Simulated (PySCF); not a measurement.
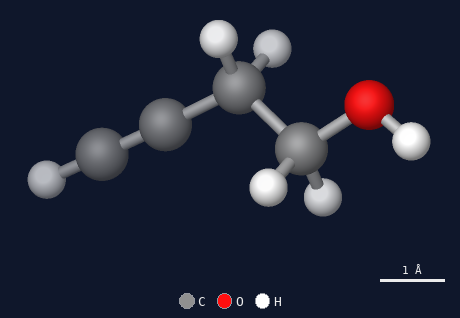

This is the input geometry for a relaxation of C$_{4}$H$_{6}$O (charge +1, multiplicity 2). The picture is a ball-and-stick view, seen at a tilt.

The start comes from GFN2-xTB.

Level of theory: PySCF 2.14.0, density-fitted response routines, PBE0-D3(BJ)/def2-SVP geometry optimisation, gas phase.

```xyz
11

C     2.5721    0.4879    0.2324
C     1.4714   -0.0140    0.1665
C     0.1921   -0.6348    0.0937
C    -1.0002    0.2873   -0.0465
O    -2.1634   -0.4386   -0.1057
H     3.5353    0.9159    0.2875
H     0.0631   -1.2899    0.9746
H     0.1990   -1.3685   -0.7329
H    -0.8806    0.9362   -0.9414
H    -1.0202    1.0166    0.7925
H    -2.9578    0.1073   -0.2028
```

Where does the relaxation end?

Answer. H11 moves most after the best rigid fit: 0.81 Å. Largest moves by element: H 0.81 Å, O 0.38 Å, C 0.22 Å. Among the contacts that change: C3–C4 1.514 → 1.711 Å, C4–O5 1.372 → 1.336 Å, C1–H6 1.055 → 1.082 Å, C2–C3 1.424 → 1.402 Å. Among the angles between lasting bonds that change: H7–C3–H8 101.7° → 112.8°, H9–C4–H10 103.1° → 114.0°, C3–C4–H10 110.1° → 103.1°. Among other motions, groups turn about C4–O5 by about 90°. Over 23 geometry steps the energy falls by 36.6 kJ/mol. Largest force component: 1.6 eV/Å at the start, 0.017 eV/Å at the end. The run took of the order of 2.2 core-minutes on a shared host.

History of the run:

```json
{"step": "0", "E − E(0), kJ/mol": "0.00", "largest force component, eV/Å": "1.5856"}
{"step": "1", "E − E(0), kJ/mol": "-4.70", "largest force component, eV/Å": "0.1959"}
{"step": "2", "E − E(0), kJ/mol": "-4.87", "largest force component, eV/Å": "0.0721"}
{"step": "3", "E − E(0), kJ/mol": "-4.92", "largest force component, eV/Å": "0.0246"}
{"step": "4", "E − E(0), kJ/mol": "-4.93", "largest force component, eV/Å": "0.0311"}
{"step": "5", "E − E(0), kJ/mol": "-5.02", "largest force component, eV/Å": "0.1063"}
{"step": "6", "E − E(0), kJ/mol": "-4.80", "largest force component, eV/Å": "0.4696"}
{"step": "7", "E − E(0), kJ/mol": "-5.14", "largest force component, eV/Å": "0.2681"}
{"step": "8", "E − E(0), kJ/mol": "-5.33", "largest force component, eV/Å": "0.4081"}
{"step": "9", "E − E(0), kJ/mol": "-5.97", "largest force component, eV/Å": "0.6103"}
{"step": "10", "E − E(0), kJ/mol": "-8.23", "largest force component, eV/Å": "0.7866"}
{"step": "11", "E − E(0), kJ/mol": "-11.51", "largest force component, eV/Å": "1.3246"}
{"step": "12", "E − E(0), kJ/mol": "-17.57", "largest force component, eV/Å": "0.9430"}
{"step": "13", "E − E(0), kJ/mol": "-25.97", "largest force component, eV/Å": "0.6962"}
{"step": "14", "E − E(0), kJ/mol": "-25.98", "largest force component, eV/Å": "0.6816"}
{"step": "15", "E − E(0), kJ/mol": "-33.11", "largest force component, eV/Å": "0.3544"}
{"step": "16", "E − E(0), kJ/mol": "-33.86", "largest force component, eV/Å": "0.1995"}
{"step": "17", "E − E(0), kJ/mol": "-35.14", "largest force component, eV/Å": "0.1391"}
{"step": "18", "E − E(0), kJ/mol": "-35.77", "largest force component, eV/Å": "0.1910"}
{"step": "19", "E − E(0), kJ/mol": "-36.30", "largest force component, eV/Å": "0.1496"}
{"step": "20", "E − E(0), kJ/mol": "-36.45", "largest force component, eV/Å": "0.1246"}
{"step": "21", "E − E(0), kJ/mol": "-36.56", "largest force component, eV/Å": "0.0791"}
{"step": "22", "E − E(0), kJ/mol": "-36.62", "largest force component, eV/Å": "0.0504"}
{"step": "23", "E − E(0), kJ/mol": "-36.64", "largest force component, eV/Å": "0.0168"}
```

Final geometry:

```xyz
11

C     2.5281    0.4759    0.1642
C     1.4400   -0.1026    0.1498
C     0.1822   -0.7219    0.1283
C    -1.0488    0.4655    0.0737
O    -2.2252   -0.1628    0.1472
H     3.4954    0.9607    0.1805
H    -0.0536   -1.2767    1.0489
H     0.0151   -1.3174   -0.7826
H    -0.8613    1.0251   -0.8552
H    -0.8729    1.0475    0.9885
H    -2.5882   -0.3880   -0.7253
```

After the run, drawn alike:

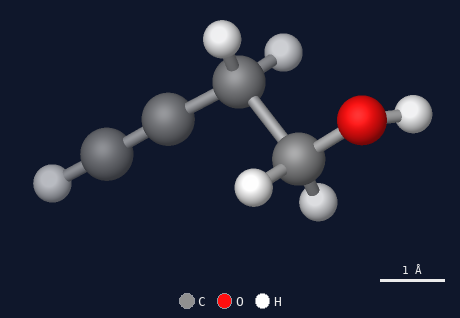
